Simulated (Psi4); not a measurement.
Single-point calculation of AlHBrO (charge +1)

System: AlHBrO, charge +1.
Method: B3LYP/def2-SVPD, RKS (Psi4 1.11).

The geometry is that of the parent species in another charge or spin state. The geometry comes from this level: PBE0-D4/def2-TZVP.

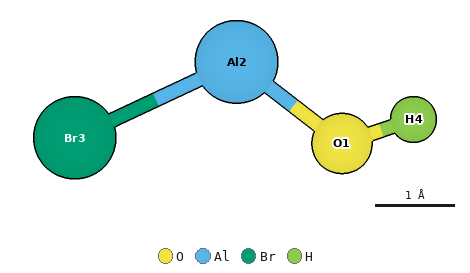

Figure 1. The structure (ball-and-stick view, seen on its broad side; atoms are numbered from 1 in the order of the input). Sticks mark near contacts. Bond lengths as drawn: Al–Br 2.27 Å, Al–O 1.69 Å and H–O 0.96 Å.

## Results in brief

- outcome: converged
- total energy: −2891.794274 hartree
- basis functions: 96
- HOMO: −14.05 eV
- LUMO: −10.74 eV
- hardware: 1 thread of Intel Xeon (Sapphire Rapids), 64 GiB of memory available, shared host
- wall time: 9.6 s
- peak memory: 0.88 GiB

## Input file (job.dat)
```
memory 1.6 GB

molecule {
  1 1
  O
  Al 1 R2
  Br 2 R3 1 A3
  H 1 R4 2 A4 3 D4

  R2 = 1.694528
  R3 = 2.270375
  A3 = 116.93246
  R4 = 0.956815
  A4 = 123.52733
  D4 = 179.99564
  symmetry c1
}

set {
  basis                def2-SVPD
  puream               true
  e_convergence        1e-09
  d_convergence        1e-08
  scf_type             pk
  dft_radial_points    99
  dft_spherical_points 590
}

e, wfn = energy("b3lyp", return_wfn=True)
oeprop(wfn, "MULLIKEN_CHARGES", "MAYER_INDICES", "LOWDIN_CHARGES")
```

Run as:
```bash
psi4 -n 1 job.dat job.out
```

## Log
```
Psi4 1.11 release

   => Loading Basis Set <=

    Name: DEF2-SVPD
    Role: ORBITAL
    Keyword: BASIS

         ---------------------------------------------------------
                                   SCF
                              RKS Reference
                        1 Threads,   1525 MiB Core
         ---------------------------------------------------------

  ==> Geometry <==

    Molecular point group: c1
    Full point group: C1

    Geometry (in Angstrom), charge = 1, multiplicity = 1:

       Center              X                  Y                   Z               Mass
    ------------   -----------------  -----------------  -----------------  -----------------
         O            0.000000497720     1.293197146482    -2.116088696903    15.994914619570
         AL           0.000000497720     1.293197146482    -0.421560696903    26.981538530000
         BR           0.000000497720    -0.730935403312     0.606782660875    78.918337600000
         H           -0.000060198443     2.090819612598    -2.644570808321     1.007825032230

  Running in c1 symmetry.

  Rotational constants: A =      1.02893  B =      0.07856  C =      0.07299 [cm^-1]
  Rotational constants: A =  30846.56673  B =   2355.19944  C =   2188.13108 [MHz]
  Nuclear repulsion =  193.839908507679155

  Charge       = 1
  Multiplicity = 1
  Electrons    = 56
  Nalpha       = 28
  Nbeta        = 28

  ==> Algorithm <==

  SCF Algorithm Type is PK.
  DIIS enabled.
  MOM disabled.
  Fractional occupation disabled.
  Guess Type is SAD.
  Energy threshold   = 1.00e-09
  Density threshold  = 1.00e-08
  Integral threshold = 1.00e-12

  ==> Primary Basis <==

  Basis Set: DEF2-SVPD
    Blend: DEF2-SVPD
    Number of shells: 38
    Number of basis functions: 96
    Number of Cartesian functions: 104
    Spherical Harmonics?: true
    Max angular momentum: 2

  ==> DFT Potential <==

   => LibXC <=

    Version 7.1.2

   => Composite Functional: B3LYP <=

    B3LYP Hyb-GGA Exchange-Correlation Functional

    Deriv               =              1
    GGA                 =           TRUE
    Meta                =          FALSE

    Exchange Hybrid     =           TRUE
    MP2 Hybrid          =          FALSE

   => Exchange Functionals <=

    0.0800   Slater exchange
    0.7200         Becke 88

   => Exact (HF) Exchange <=

    0.2000               HF

   => Correlation Functionals <=

    0.1900   Vosko, Wilk & Nusair (VWN5_RPA)
    0.8100   Lee, Yang & Parr

   => LibXC Density Thresholds  <==

    XC_HYB_GGA_XC_B3LYP:  1.00E-15

   => Molecular Quadrature <=

    Radial Scheme          =       TREUTLER
    Pruning Scheme         =           NONE
    Nuclear Scheme         =       TREUTLER

    Blocking Scheme        =         OCTREE
    BS radius alpha        =              1
    Pruning alpha          =              1
    Radial Points          =             99
    Spherical Points       =            590
    Total Points           =         225111
    Total Blocks           =           1738
    Max Points             =            256
    Max Functions          =             95
    Weights Tolerance      =       1.00E-15

  ==> Integral Setup <==

  Using in-core PK algorithm.
   Calculation information:
      Number of atoms:                   4
      Number of AO shells:              38
      Number of primitives:             74
      Number of atomic orbitals:       104
      Number of basis functions:        96

      Integral cutoff                 1.00e-12
      Number of threads:                 1

  Performing in-core PK
  Using 21682992 doubles for integral storage.
  We computed 244145 shell quartets total.
  Whereas there are 274911 unique shell quartets.

  ==> DiskJK: Disk-Based J/K Matrices <==

    J tasked:                  Yes
    K tasked:                  Yes
    wK tasked:                  No
    Memory [MiB]:              653
    Schwarz Cutoff:          1E-12

  Cached 100.0% of DFT collocation blocks in 0.479 [GiB].

  Minimum eigenvalue in the overlap matrix is 3.6358396270E-04.
  Reciprocal condition number of the overlap matrix is 5.9895249930E-05.
    Using symmetric orthogonalization.

  ==> Pre-Iterations <==

  SCF Guess: Superposition of Atomic Densities via on-the-fly atomic UHF (no occupation information).

   -------------------------
    Irrep   Nso     Nmo
   -------------------------
     A         96      96
   -------------------------
    Total      96      96
   -------------------------

  ==> Iterations <==

                        Total Energy        Delta E     RMS |[F,P]|

   @RKS iter SAD: -2890.23343868663233   -2.89023e+03   0.00000e+00
   @RKS iter   1: -2891.21365473104743   -9.80216e-01   1.64858e-02 ADIIS/DIIS
   @RKS iter   2: -2888.54154850893019    2.67211e+00   2.70664e-02 ADIIS/DIIS
   @RKS iter   3: -2891.61909761217657   -3.07755e+00   7.37183e-03 ADIIS/DIIS
   @RKS iter   4: -2891.78058550581318   -1.61488e-01   1.81709e-03 ADIIS/DIIS
   @RKS iter   5: -2891.78564583920115   -5.06033e-03   1.09423e-03 ADIIS/DIIS
   @RKS iter   6: -2891.79383058105441   -8.18474e-03   2.98458e-04 ADIIS/DIIS
   @RKS iter   7: -2891.79425535188784   -4.24771e-04   6.50103e-05 DIIS
   @RKS iter   8: -2891.79427345377144   -1.81019e-05   9.68206e-06 DIIS
   @RKS iter   9: -2891.79427389451712   -4.40746e-07   1.97347e-06 DIIS
   @RKS iter  10: -2891.79427391564695   -2.11298e-08   6.10544e-07 DIIS
   @RKS iter  11: -2891.79427391736863   -1.72167e-09   1.44460e-07 DIIS
   @RKS iter  12: -2891.79427391748368   -1.15051e-10   2.55077e-08 DIIS
   @RKS iter  13: -2891.79427391748777   -4.09273e-12   6.83450e-09 DIIS
  Energy and wave function converged.

  ==> Post-Iterations <==

   Electrons on quadrature grid:
      Ntotal   =   56.0000009214 ; deviation = 9.214e-07

    Orbital Energies [Eh]
    ---------------------

    Doubly Occupied:

       1A   -483.020958     2A    -62.700913     3A    -56.533200
       4A    -56.530043     5A    -56.529900     6A    -56.385034
       7A    -19.385476     8A     -8.917607     9A     -6.749860
      10A     -6.738778    11A     -6.738341    12A     -4.475685
      13A     -3.033062    14A     -3.033051    15A     -3.027296
      16A     -2.864186    17A     -2.861205    18A     -2.860903
      19A     -2.852120    20A     -2.852116    21A     -1.209472
      22A     -0.988158    23A     -0.749810    24A     -0.615684
      25A     -0.589975    26A     -0.573193    27A     -0.517781
      28A     -0.516251

    Virtual:

      29A     -0.394610    30A     -0.264890    31A     -0.193866
      32A     -0.181014    33A     -0.134373    34A     -0.109466
      35A     -0.090098    36A     -0.079729    37A     -0.073880
      38A     -0.071593    39A     -0.063594    40A     -0.062717
      41A     -0.047820    42A     -0.020136    43A     -0.006194
      44A      0.002387    45A      0.021847    46A      0.031375
      47A      0.043865    48A      0.062837    49A      0.073092
      50A      0.081578    51A      0.082657    52A      0.112959
      53A      0.122082    54A      0.131194    55A      0.179164
      56A      0.193523    57A      0.229494    58A      0.229793
      59A      0.254982    60A      0.270681    61A      0.272020
      62A      0.293620    63A      0.326296    64A      0.424015
      65A      0.425491    66A      0.466309    67A      0.473571
      68A      0.505732    69A      0.537069    70A      0.548243
      71A      0.566623    72A      0.576520    73A      0.601759
      74A      0.611397    75A      0.642205    76A      0.667965
      77A      0.736400    78A      0.882366    79A      0.920618
      80A      0.986660    81A      1.158477    82A      1.470235
      83A      1.510784    84A      1.568399    85A      1.772155
      86A      2.094849    87A      2.586070    88A      2.665013
      89A      2.786748    90A      2.900127    91A      3.331442
      92A      3.335028    93A      3.352295    94A      3.369556
      95A      3.480447    96A      3.634395

    Final Occupation by Irrep:
              A
    DOCC [    28 ]
    NA   [    28 ]
    NB   [    28 ]

  @RKS Final Energy: -2891.79427391748777

   => Energetics <=

    Nuclear Repulsion Energy =            193.8399085076791550
    One-Electron Energy =               -4396.2754881629389274
    Two-Electron Energy =                1406.1630407089992332
    DFT Exchange-Correlation Energy =     -95.5217349712268629
    Empirical Dispersion Energy =           0.0000000000000000
    VV10 Nonlocal Energy =                  0.0000000000000000
    Total Energy =                      -2891.7942739174877715

Computation Completed

Properties will be evaluated at   0.000000,   0.000000,   0.000000 [a0]

Properties computed using the SCF density matrix

 Multipole Moments:

 ------------------------------------------------------------------------------------
     Multipole            Electronic (a.u.)      Nuclear  (a.u.)        Total (a.u.)
 ------------------------------------------------------------------------------------

 L = 1.  Multiply by 2.5417464519 to convert [e a0] to [Debye]
 Dipole X            :          0.0000223           -0.0000611           -0.0000388
 Dipole Y            :         -3.8580174            6.9262631            3.0682457
 Dipole Z            :          6.7246705           -7.2115281           -0.4868576
 Magnitude           :                                                    3.1066319

 ------------------------------------------------------------------------------------

	total time  =          8 seconds =       0.13 minutes

Properties will be evaluated at   0.000000,   0.000000,   0.000000 [a0]
OEProp: No title given, name of density matrix used for the following properties is 'SCF density'
  Mulliken Charges: (a.u.)
   Center  Symbol    Alpha    Beta     Spin     Total
       1     O     4.26440  4.26440  0.00000 -0.52879
       2    AL     5.76542  5.76542  0.00000  1.46916
       3    BR    17.56860 17.56860  0.00000 -0.13721
       4     H     0.40158  0.40158  0.00000  0.19684

   Total alpha = 28.00000, Total beta = 28.00000, Total charge =  1.00000

  Lowdin Charges: (a.u.)
   Center  Symbol    Alpha    Beta     Spin     Total
       1     O     4.11758  4.11758  0.00000 -0.23517
       2    AL     5.96596  5.96596  0.00000  1.06809
       3    BR    17.38002 17.38002  0.00000  0.23995
       4     H     0.53644  0.53644  0.00000 -0.07287

  Total alpha = 28.00000, Total beta = 28.00000, Total charge =  1.00000

  Mayer Bond Indices:

  Irrep: 1 Size: 4 x 4

                 1                   2                   3                   4

    1     0.00000000000000     1.26532528493972     0.19891487281010     0.99635619778990
    2     1.26532528493972     0.00000000000000     1.10413972976014     0.02229796328310
    3     0.19891487281010     1.10413972976014     0.00000000000000    -0.00664517126973
    4     0.99635619778990     0.02229796328310    -0.00664517126973     0.00000000000000

  Atomic Valences:

 #  #
 Irrep: 1
      1:    2.460596355539721
      2:    2.391762977982959
      3:    1.296409431300506
      4:    1.012008989803264

    Psi4 run time: 0:00:08.18
```

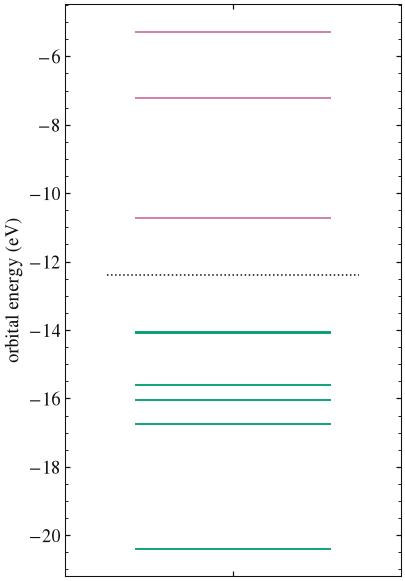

Figure 2. Orbital energies near the frontier; the dotted line parts filled from empty levels, and levels within 0.02 eV of each other stand side by side. Highest filled −14.05 eV, lowest empty −10.74 eV, 3.31 eV apart.

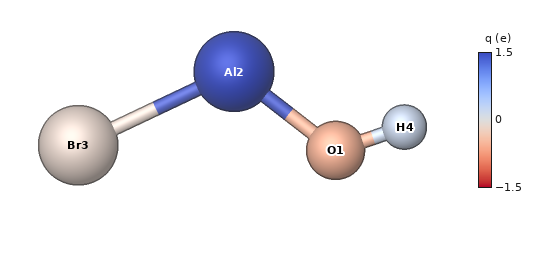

Figure 3. Mulliken charges, as the colour of each atom (ball-and-stick view, seen on its broad side; atoms are numbered from 1 in the order of the input). By element: O −0.53, Al +1.47, Br −0.14 and H +0.20 e.
